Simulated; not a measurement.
# Geometry relaxation, with input and output: VMoTe$_{4}$ (part 1 of 2)

The run: geometry relaxation of VMoTe$_{4}$ (P-6m2, 6 atoms in the cell). Method and program: DFT PBE, scalar-relativistic, plane waves, PAW, spin-polarised.

The structure was made by a generator, so it may or may not be a known phase. Figures and captions count atoms from 1; the log counts them from 0 in places.

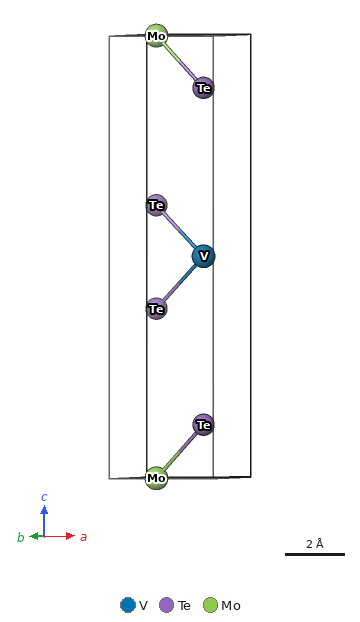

The starting structure (ball-and-stick view of the cell of the calculation, seen at an oblique angle). Near neighbours in the crystal (not all of them lie inside the picture): V has 6 Te at 2.71 Å; Te has 3 V at 2.71 Å; Te has 3 Mo at 2.74 Å; Mo has 6 Te at 2.74 Å.

Input file
```yaml
crystal:
  lattice:
    - [3.5794767547, 0.0, 0.0]
    - [-1.7897383773, 3.0999178018, 0.0]
    - [0.0, 0.0, 15.0634265379]
  atoms:
    - { symbol: V, position: [0.6666666667, 0.3333333333, 0.5], spin: 1.1 }
    - { symbol: Te, position: [0.3333333333, 0.6666666667, 0.3832705495] }
    - { symbol: Te, position: [0.6666666667, 0.3333333333, 0.8805171037] }
    - { symbol: Te, position: [0.3333333333, 0.6666666667, 0.6167294505] }
    - { symbol: Te, position: [0.6666666667, 0.3333333333, 0.1194828963] }
    - { symbol: Mo, position: [0.3333333333, 0.6666666667, 0.0] }
basis:
  ecutwfc: 420
kpoints:
  mp_grid: { grid: [12, 12, 4] }
hamiltonian:
  xc: pbe
scf:
  occupations: { method: gaussian, width: 0.01 }
output:
  forces: true
  stress: true
  eigenvalues: true
  populations: true
magnetization:
  spin_polarized: true
relax:
  adjacent_minimum: "off"
  f_tol: 0.001
  max_steps: 60
  cell: { stress_tol: 0.01 }
```

Command:
```bash
dft run input.yaml --threads 1 --pin off --max-ram 2560MiB --backend cpu --events-out ev --progress --plain --runs-dir out
```

Log
```
Engine: dft, x86_64-unknown-linux-gnu
Pseudopotentials: kind: paw
Pseudopotential: V, paw, valence charge 13, recommended cutoff 420 eV (normal), V.paw
Pseudopotential: Te, paw, valence charge 16, recommended cutoff 420 eV (normal), Te.paw
Pseudopotential: Mo, paw, valence charge 14, recommended cutoff 420 eV (normal), Mo.paw
Functional definition: PBE
  parameter kappa = 0.804
  parameter beta = 0.06672455060314922
  exchange = pbe_x(kappa = kappa, mu = beta*pi^2/3)
  correlation = pbe_c(beta = beta)
Crystal: 6 atoms, lattice volume = 167.145 Å³
Basis set: ecut = 420 eV, 3201 PW (Γ), exchange–correlation on 48×48×216 points (8 copies of the dense FFT grid, shifted against one another)
Bands: 56, of which v1, the nominal top of the filled ones, is band 46 counted from 1 (45 counted from 0)
Symmetry: 12 space group operations
Space group: P-6m2 (ITA 187), of the structure as read, at distance tolerance 5.5e-5 Å
Magnetic group: BNS 187.209 (UNI 1439), of the structure as read, at distance tolerance 5.5e-5 Å
k-points: 57 of 576 (time reversal used)
Non-local potential: V, projectors of the file, l = 0: 3, l = 1: 2, l = 2: 3, l = 3: 1
Non-local potential: Te, projectors of the file, l = 0: 2, l = 1: 2, l = 2: 2, l = 3: 2
Non-local potential: Mo, projectors of the file, l = 0: 3, l = 1: 2, l = 2: 2, l = 3: 1
PAW form: soft (Blöchl's): semilocal exchange-correlation on the pseudo side does not see the compensation charge
PAW one-centre angular grid: V, 590 points (default); XC on 64 Gauss nodes
PAW one-centre angular grid: Te, 590 points (default); XC on 64 Gauss nodes
PAW one-centre angular grid: Mo, 590 points (default); XC on 64 Gauss nodes
Starting moments: Σ|m| = 1.1 μB on 1 of 6 sites
Initial wavefunctions: pseudopotential atomic-orbital guess
Functional: x = pbe(κ = 0.804, μ = 0.2195149727645171), c = pbe(β = 0.06672455060314922)
SCF iter   1: F=—  HF=-35792.918916 eV  |F-HF|=—  |Δ(HF+E_count)|=         —  Δρ=4.71e-2 (↑4.71e-2 ↓4.17e-2)  dr2=1.33e2  dr2_m=6.19e-2  M=1.068 μB ∫|m|=1.303 μB  β_m=0.30  ethr=3.10e-3  ⟨swp⟩=7.3  Hψ=24666  notcnv=0
Mixer restart at iter 1: flushing history
preconditioner: auto → Kerker (q_TF=auto, 2.465 Å⁻¹)  [metal: Δε(μ)=0.006 eV  Ē_g=7.354 eV  σ=0.010 eV  W_gap=0.34  n_scr=52 (ndim 8)  ℏωp=17.0 eV  f_vac=0.082  D(μ)=8.03/eV (n_scr^D=80)]
spin=Collinear: Kerker preconditioning applied to the charge; magnetization (m = ρ↑ − ρ↓) channel mixes plain (no charge-response kernel on spin).
SCF iter   2: F=—  HF=-35792.019708 eV  |F-HF|=—  |Δ(HF+E_count)|=   8.99e-1  Δρ=2.41e-2 (↑1.83e-2 ↓2.41e-2)  dr2=5.27e1  dr2_m=5.20e-2  M=0.538 μB ∫|m|=1.158 μB  β_m=0.41  ethr=3.10e-3  ⟨swp⟩=3.0  Hψ=13843  notcnv=0  defer=420
SCF iter   3: F=—  HF=-35790.888236 eV  |F-HF|=—  |Δ(HF+E_count)|=    1.13e0  Δρ=1.27e-2 (↑1.19e-2 ↓1.27e-2)  dr2=1.38e1  dr2_m=5.60e-2  M=0.355 μB ∫|m|=0.980 μB  β_m=0.57  ethr=3.10e-3  ⟨swp⟩=3.0  Hψ=9296  notcnv=0  defer=298
SCF iter   4: F=—  HF=-35789.673830 eV  |F-HF|=—  |Δ(HF+E_count)|=    1.21e0  Δρ=8.93e-3 (↑8.15e-3 ↓8.93e-3)  dr2=1.82e0  dr2_m=9.48e-3  M=0.580 μB ∫|m|=0.760 μB  β_m=0.68  ethr=3.10e-3  ⟨swp⟩=2.9  Hψ=9454  notcnv=0  defer=335
SCF iter   5: F=—  HF=-35789.972484 eV  |F-HF|=—  |Δ(HF+E_count)|=   2.99e-1  Δρ=6.41e-3 (↑5.35e-3 ↓6.41e-3)  dr2=5.03e-1  dr2_m=1.62e-2  M=0.727 μB ∫|m|=0.815 μB  β_m=0.70  ethr=2.00e-3  ⟨swp⟩=2.4  Hψ=9660  notcnv=0  defer=332
SCF iter   6: F=—  HF=-35789.966591 eV  |F-HF|=—  |Δ(HF+E_count)|=   5.89e-3  Δρ=3.35e-3 (↑2.21e-3 ↓3.35e-3)  dr2=9.14e-2  dr2_m=5.92e-3  M=0.792 μB ∫|m|=0.909 μB  β_m=0.84  ethr=5.53e-4  ⟨swp⟩=2.1  Hψ=7778  notcnv=0  defer=331
SCF iter   7: F=—  HF=-35789.995697 eV  |F-HF|=—  |Δ(HF+E_count)|=         —  Δρ=7.94e-3 (↑7.94e-3 ↓3.05e-3)  dr2=9.91e-2  dr2_m=4.34e-2  M=1.000 μB ∫|m|=1.282 μB  β_m=0.84  ethr=1.00e-4  ⟨swp⟩=3.1  Hψ=11938  notcnv=0  defer=321
SCF iter   8: F=—  HF=-35789.996551 eV  |F-HF|=—  |Δ(HF+E_count)|=   8.54e-4  Δρ=3.36e-3 (↑3.36e-3 ↓1.23e-3)  dr2=4.94e-2  dr2_m=5.00e-3  M=1.000 μB ∫|m|=1.362 μB  β_m=0.92  ethr=1.00e-4  ⟨swp⟩=2.5  Hψ=8447  notcnv=0  defer=323
SCF iter   9: F=—  HF=-35789.991007 eV  |F-HF|=—  |Δ(HF+E_count)|=         —  Δρ=7.80e-4 (↑7.80e-4 ↓6.70e-4)  dr2=7.35e-3  dr2_m=1.00e-4  M=1.000 μB ∫|m|=1.386 μB  β_m=0.92  ethr=5.42e-5  ⟨swp⟩=2.9  Hψ=10689  notcnv=0  defer=323
SCF iter  10: F=—  HF=-35789.991424 eV  |F-HF|=—  |Δ(HF+E_count)|=   4.17e-4  Δρ=3.99e-4 (↑2.71e-4 ↓3.99e-4)  dr2=1.92e-3  dr2_m=8.77e-5  M=1.000 μB ∫|m|=1.392 μB  β_m=0.96  ethr=8.07e-6  ⟨swp⟩=2.9  Hψ=10513  notcnv=0  defer=323
SCF iter  11: F=—  HF=-35789.991529 eV  |F-HF|=—  |Δ(HF+E_count)|=   1.05e-4  Δρ=1.96e-4 (↑1.67e-4 ↓1.96e-4)  dr2=1.34e-3  dr2_m=5.68e-6  M=1.000 μB ∫|m|=1.390 μB  β_m=0.96  ethr=2.11e-6  ⟨swp⟩=2.1  Hψ=7762  notcnv=0  defer=319
SCF iter  12: F=—  HF=-35789.991516 eV  |F-HF|=—  |Δ(HF+E_count)|=   1.28e-5  Δρ=9.63e-5 (↑7.70e-5 ↓9.63e-5)  dr2=5.20e-4  dr2_m=1.58e-6  M=1.000 μB ∫|m|=1.393 μB  β_m=0.95  ethr=1.48e-6  ⟨swp⟩=2.0  Hψ=7489  notcnv=0  defer=319
SCF iter  13: F=—  HF=-35789.991474 eV  |F-HF|=—  |Δ(HF+E_count)|=   4.15e-5  Δρ=7.75e-5 (↑7.75e-5 ↓6.80e-5)  dr2=2.86e-4  dr2_m=3.63e-7  M=1.000 μB ∫|m|=1.392 μB  β_m=0.98  ethr=5.71e-7  ⟨swp⟩=2.0  Hψ=7536  notcnv=0  defer=318
SCF iter  14: F=—  HF=-35789.991458 eV  |F-HF|=—  |Δ(HF+E_count)|=   1.59e-5  Δρ=6.30e-5 (↑4.29e-5 ↓6.30e-5)  dr2=1.75e-4  dr2_m=9.88e-7  M=1.000 μB ∫|m|=1.391 μB  β_m=0.91  ethr=3.14e-7  ⟨swp⟩=1.5  Hψ=6471  notcnv=0  defer=318
SCF iter  15: F=—  HF=-35789.991426 eV  |F-HF|=—  |Δ(HF+E_count)|=   3.22e-5  Δρ=4.90e-5 (↑4.90e-5 ↓3.43e-5)  dr2=3.12e-5  dr2_m=1.55e-7  M=1.000 μB ∫|m|=1.392 μB  β_m=0.95  ethr=1.92e-7  ⟨swp⟩=2.0  Hψ=7342  notcnv=0  defer=318
SCF iter  16: F=—  HF=-35789.991427 eV  |F-HF|=—  |Δ(HF+E_count)|=   4.94e-7  Δρ=3.21e-5 (↑3.21e-5 ↓1.55e-5)  dr2=1.02e-5  dr2_m=1.61e-7  M=1.000 μB ∫|m|=1.392 μB  β_m=0.98  ethr=3.43e-8  ⟨swp⟩=2.0  Hψ=11612  notcnv=0  defer=318
SCF iter  17: F=—  HF=-35789.991427 eV  |F-HF|=—  |Δ(HF+E_count)|=   2.53e-7  Δρ=1.18e-5 (↑1.18e-5 ↓9.51e-6)  dr2=1.81e-6  dr2_m=8.21e-9  M=1.000 μB ∫|m|=1.392 μB  β_m=0.90  ethr=1.12e-8  ⟨swp⟩=2.0  Hψ=11327  notcnv=0  defer=318
SCF iter  18: F=—  HF=-35789.991427 eV  |F-HF|=—  |Δ(HF+E_count)|=   2.66e-7  Δρ=9.29e-6 (↑9.29e-6 ↓4.06e-6)  dr2=5.89e-7  dr2_m=1.39e-8  M=1.000 μB ∫|m|=1.392 μB  β_m=0.93  ethr=1.98e-9  ⟨swp⟩=2.0  Hψ=11572  notcnv=0  defer=318
SCF iter  19: F=—  HF=-35789.991427 eV  |F-HF|=—  |Δ(HF+E_count)|=   3.32e-9  Δρ=1.68e-6 (↑1.52e-6 ↓1.68e-6)  dr2=2.64e-8  dr2_m=1.52e-10  M=1.000 μB ∫|m|=1.392 μB  β_m=0.97  ethr=6.47e-10  ⟨swp⟩=2.0  Hψ=11286  notcnv=0  defer=318
SCF iter  20: F=-35789.991427 eV  HF=-35789.991427 eV  |F-HF|=7.76e-9  |Δ(HF+E_count)|=   9.08e-9  Δρ=8.84e-7 (↑8.84e-7 ↓5.42e-7)  dr2=9.95e-9  dr2_m=8.22e-11  M=1.000 μB ∫|m|=1.392 μB  ethr=2.90e-11  ⟨swp⟩=11.0  Hψ=28899  notcnv=0
SCF 1 converged in 20 iterations: F = -35789.991427 eV  dr2 = 9.95e-9
  greatest PAW one-centre occupation: 0.999 electrons in one spin orbital (limit 2), on the V atom at site 0 (counted from 0), in its partial waves of l = 0
relax step   1: F+E_penalty+E_count = -35789.99142672 eV  Δ(F+E_penalty+E_count) = +0.000e0 eV  max|allowed force component| = 1.906e-3 eV/Å  Δτ_max = 0.0000 Å  P = -0.001 GPa  Ω = 167.145 Å³  (20 SCF iters, dr2 threshold 1.00e-7 eV, accepted)
Crystal: 6 atoms, lattice volume = 167.134 Å³
Initial density: handed on by an earlier stage of this run
Starting moments: Σ|m| = 1.1 μB on 1 of 6 sites; this step starts from the density that it was given
Initial wavefunctions: those handed on with the density
iter 1 solved again at ethr=2.92e-9 eV; its pass at ethr=3.10e-3 eV (dr2=2.65e-6 eV) is discarded
SCF iter   1: F=—  HF=-35789.991426 eV  |F-HF|=—  |Δ(HF+E_count)|=         —  Δρ=1.78e-5 (↑1.78e-5 ↓1.45e-5)  dr2=2.57e-6  dr2_m=4.48e-8  M=1.000 μB ∫|m|=1.392 μB  β_m=0.65  ethr=2.92e-9  ⟨swp⟩=3.1  Hψ=30290  notcnv=0
preconditioner: auto → Resta (q_TF=auto, 2.465 Å⁻¹)  ε∞=7.0  [insulator: Δε(μ)=0.058 eV  Ē_g=6.951 eV  σ=0.010 eV  W_gap=1.00  n_scr=52 (ndim 8)  ℏωp=17.0 eV  f_vac=0.106  D(μ)=0.00/eV (n_scr^D=0)  ε∞_Penn≈7.0]
spin=Collinear: Resta preconditioning applied to the charge; magnetization (m = ρ↑ − ρ↓) channel mixes plain (no charge-response kernel on spin).
SCF iter   2: F=—  HF=-35789.991426 eV  |F-HF|=—  |Δ(HF+E_count)|=   6.54e-8  Δρ=8.69e-6 (↑8.69e-6 ↓8.67e-6)  dr2=1.26e-6  dr2_m=4.66e-9  M=1.000 μB ∫|m|=1.392 μB  β_m=0.44  ethr=2.83e-9  ⟨swp⟩=2.0  Hψ=7825  notcnv=0
SCF iter   3: F=—  HF=-35789.991426 eV  |F-HF|=—  |Δ(HF+E_count)|=   2.26e-8  Δρ=5.15e-6 (↑5.10e-6 ↓5.15e-6)  dr2=2.31e-7  dr2_m=3.84e-9  M=1.000 μB ∫|m|=1.392 μB  β_m=0.53  ethr=1.38e-9  ⟨swp⟩=2.0  Hψ=7022  notcnv=0
SCF iter   4: F=—  HF=-35789.991426 eV  |F-HF|=—  |Δ(HF+E_count)|=   1.04e-7  Δρ=2.59e-6 (↑2.17e-6 ↓2.59e-6)  dr2=7.26e-8  dr2_m=9.09e-10  M=1.000 μB ∫|m|=1.392 μB  β_m=0.76  ethr=2.53e-10  ⟨swp⟩=2.0  Hψ=7443  notcnv=0
SCF iter   5: F=—  HF=-35789.991426 eV  |F-HF|=—  |Δ(HF+E_count)|=   5.20e-8  Δρ=1.24e-6 (↑1.21e-6 ↓1.24e-6)  dr2=2.29e-8  dr2_m=2.62e-11  M=1.000 μB ∫|m|=1.392 μB  β_m=0.85  ethr=7.98e-11  ⟨swp⟩=2.0  Hψ=8253  notcnv=0
SCF iter   6: F=—  HF=-35789.991426 eV  |F-HF|=—  |Δ(HF+E_count)|=   2.62e-9  Δρ=1.01e-6 (↑1.01e-6 ↓5.52e-7)  dr2=4.13e-9  dr2_m=9.52e-11  M=1.000 μB ∫|m|=1.392 μB  β_m=0.77  ethr=2.51e-11  ⟨swp⟩=2.8  Hψ=11933  notcnv=0
SCF iter   7: F=—  HF=-35789.991426 eV  |F-HF|=—  |Δ(HF+E_count)|=   2.86e-9  Δρ=4.78e-7 (↑4.78e-7 ↓2.96e-7)  dr2=1.58e-9  dr2_m=1.56e-11  M=1.000 μB ∫|m|=1.392 μB  β_m=0.88  ethr=4.54e-12  ⟨swp⟩=2.0  Hψ=11292  notcnv=0
SCF iter   8: F=—  HF=-35789.991426 eV  |F-HF|=—  |Δ(HF+E_count)|=   1.55e-9  Δρ=1.76e-7 (↑1.76e-7 ↓1.16e-7)  dr2=2.77e-10  dr2_m=1.68e-12  M=1.000 μB ∫|m|=1.392 μB  β_m=0.94  ethr=1.74e-12  ⟨swp⟩=2.1  Hψ=11546  notcnv=0
SCF iter   9: F=—  HF=-35789.991426 eV  |F-HF|=—  |Δ(HF+E_count)|=  1.75e-10  Δρ=3.15e-8 (↑3.15e-8 ↓2.11e-8)  dr2=7.94e-12  dr2_m=1.77e-13  M=1.000 μB ∫|m|=1.392 μB  β_m=0.97  ethr=1.00e-12  ⟨swp⟩=2.0  Hψ=11296  notcnv=0
SCF iter  10: F=-35789.991426 eV  HF=-35789.991426 eV  |F-HF|=7.28e-11  |Δ(HF+E_count)|=  1.46e-11  Δρ=8.91e-8 (↑8.91e-8 ↓6.34e-8)  dr2=8.03e-11  dr2_m=2.74e-13  M=1.000 μB ∫|m|=1.392 μB  ethr=1.00e-12  ⟨swp⟩=2.0  Hψ=14703  notcnv=0
SCF 2 converged in 10 iterations: F = -35789.991426 eV  dr2 = 8.03e-11
relax step   2: F+E_penalty+E_count = -35789.99142605 eV  Δ(F+E_penalty+E_count) = +6.620e-7 eV  max|allowed force component| = 4.579e-3 eV/Å  Δτ_max = 0.0005 Å  P = +0.005 GPa  Ω = 167.134 Å³  energy of the carried Pulay correction = +2.043e-6 eV  (10 SCF iters, dr2 threshold 2.27e-10 eV, rejected (line search))
Crystal: 6 atoms, lattice volume = 167.147 Å³
iter 1 solved again at ethr=1.57e-9 eV; its pass at ethr=3.10e-3 eV (dr2=1.43e-6 eV) is discarded
SCF iter   1: F=—  HF=-35789.991427 eV  |F-HF|=—  |Δ(HF+E_count)|=         —  Δρ=1.23e-5 (↑1.23e-5 ↓9.79e-6)  dr2=1.42e-6  dr2_m=2.20e-8  M=1.000 μB ∫|m|=1.392 μB  β_m=0.65  ethr=1.57e-9  ⟨swp⟩=2.0  Hψ=24633  notcnv=0
preconditioner: auto → Resta (q_TF=auto, 2.465 Å⁻¹)  ε∞=7.0  [insulator: Δε(μ)=0.059 eV  Ē_g=6.951 eV  σ=0.010 eV  W_gap=1.00  n_scr=52 (ndim 8)  ℏωp=17.0 eV  f_vac=0.106  D(μ)=0.00/eV (n_scr^D=0)  ε∞_Penn≈7.0]
spin=Collinear: Resta preconditioning applied to the charge; magnetization (m = ρ↑ − ρ↓) channel mixes plain (no charge-response kernel on spin).
SCF iter   2: F=—  HF=-35789.991427 eV  |F-HF|=—  |Δ(HF+E_count)|=   6.58e-8  Δρ=5.78e-6 (↑5.78e-6 ↓5.70e-6)  dr2=5.60e-7  dr2_m=2.63e-9  M=1.000 μB ∫|m|=1.392 μB  β_m=0.46  ethr=1.57e-9  ⟨swp⟩=2.3  Hψ=8716  notcnv=0
SCF iter   3: F=—  HF=-35789.991427 eV  |F-HF|=—  |Δ(HF+E_count)|=  6.69e-10  Δρ=3.48e-6 (↑3.41e-6 ↓3.48e-6)  dr2=1.28e-7  dr2_m=1.74e-9  M=1.000 μB ∫|m|=1.392 μB  β_m=0.51  ethr=6.15e-10  ⟨swp⟩=2.0  Hψ=7043  notcnv=0
SCF iter   4: F=—  HF=-35789.991427 eV  |F-HF|=—  |Δ(HF+E_count)|=   3.98e-8  Δρ=1.94e-6 (↑1.68e-6 ↓1.94e-6)  dr2=4.00e-8  dr2_m=7.02e-10  M=1.000 μB ∫|m|=1.392 μB  β_m=0.76  ethr=1.40e-10  ⟨swp⟩=2.0  Hψ=7135  notcnv=0
SCF iter   5: F=—  HF=-35789.991427 eV  |F-HF|=—  |Δ(HF+E_count)|=   2.58e-8  Δρ=1.02e-6 (↑9.86e-7 ↓1.02e-6)  dr2=1.35e-8  dr2_m=3.38e-11  M=1.000 μB ∫|m|=1.392 μB  β_m=0.83  ethr=4.39e-11  ⟨swp⟩=2.0  Hψ=7939  notcnv=0
SCF iter   6: F=—  HF=-35789.991427 eV  |F-HF|=—  |Δ(HF+E_count)|=   1.32e-9  Δρ=7.20e-7 (↑7.20e-7 ↓3.69e-7)  dr2=1.93e-9  dr2_m=5.77e-11  M=1.000 μB ∫|m|=1.392 μB  β_m=0.74  ethr=1.48e-11  ⟨swp⟩=2.7  Hψ=11910  notcnv=0
SCF iter   7: F=—  HF=-35789.991427 eV  |F-HF|=—  |Δ(HF+E_count)|=  7.79e-10  Δρ=3.27e-7 (↑3.27e-7 ↓2.05e-7)  dr2=7.37e-10  dr2_m=7.25e-12  M=1.000 μB ∫|m|=1.392 μB  β_m=0.87  ethr=2.12e-12  ⟨swp⟩=2.0  Hψ=11279  notcnv=0
SCF iter   8: F=—  HF=-35789.991427 eV  |F-HF|=—  |Δ(HF+E_count)|=  7.42e-10  Δρ=1.30e-7 (↑1.30e-7 ↓8.44e-8)  dr2=1.48e-10  dr2_m=9.75e-13  M=1.000 μB ∫|m|=1.392 μB  β_m=0.93  ethr=1.00e-12  ⟨swp⟩=2.1  Hψ=11490  notcnv=0
SCF iter   9: F=—  HF=-35789.991427 eV  |F-HF|=—  |Δ(HF+E_count)|=  8.00e-11  Δρ=2.14e-8 (↑2.14e-8 ↓1.55e-8)  dr2=3.48e-12  dr2_m=6.49e-14  M=1.000 μB ∫|m|=1.392 μB  β_m=0.97  ethr=1.00e-12  ⟨swp⟩=2.0  Hψ=7683  notcnv=0
SCF iter  10: F=—  HF=-35789.991427 eV  |F-HF|=—  |Δ(HF+E_count)|=  1.46e-11  Δρ=1.44e-8 (↑1.44e-8 ↓7.50e-9)  dr2=1.32e-12  dr2_m=2.25e-14  M=1.000 μB ∫|m|=1.392 μB  β_m=0.98  ethr=1.00e-12  ⟨swp⟩=1.0  Hψ=6384  notcnv=0
SCF iter  11: F=—  HF=-35789.991427 eV  |F-HF|=—  |Δ(HF+E_count)|=    0.00e0  Δρ=1.94e-8 (↑1.94e-8 ↓1.36e-8)  dr2=3.65e-12  dr2_m=1.43e-14  M=1.000 μB ∫|m|=1.392 μB  β_m=0.89  ethr=1.00e-12  ⟨swp⟩=1.0  Hψ=6384  notcnv=0
SCF iter  12: F=-35789.991427 eV  HF=-35789.991427 eV  |F-HF|=7.28e-12  |Δ(HF+E_count)|=  7.28e-12  Δρ=2.28e-9 (↑2.28e-9 ↓1.96e-9)  dr2=6.65e-14  dr2_m=9.90e-17  M=1.000 μB ∫|m|=1.392 μB  ethr=1.00e-12  ⟨swp⟩=3.6  Hψ=20358  notcnv=0
SCF 3 converged in 12 iterations: F = -35789.991427 eV  dr2 = 6.65e-14
relax step   3: F+E_penalty+E_count = -35789.99142694 eV  Δ(F+E_penalty+E_count) = -2.270e-7 eV  max|allowed force component| = 3.100e-5 eV/Å  Δτ_max = 0.0002 Å  P = +0.000 GPa  Ω = 167.147 Å³  energy of the carried Pulay correction = -4.217e-7 eV  (12 SCF iters, accepted)
Initial wavefunctions: pseudopotential atomic-orbital guess (no wavefunctions were taken with the density)
iter 1 solved again at ethr=1.43e-7 eV; its pass at ethr=3.10e-3 eV (dr2=1.30e-4 eV) is discarded
```

The PBE cell relaxation behind this (6 atoms in its input) took 3.9 min of wall time on one thread of AMD EPYC 9R45 (Zen 5), with a peak memory of 1 GiB. The host was shared with other jobs. The program was a development build.
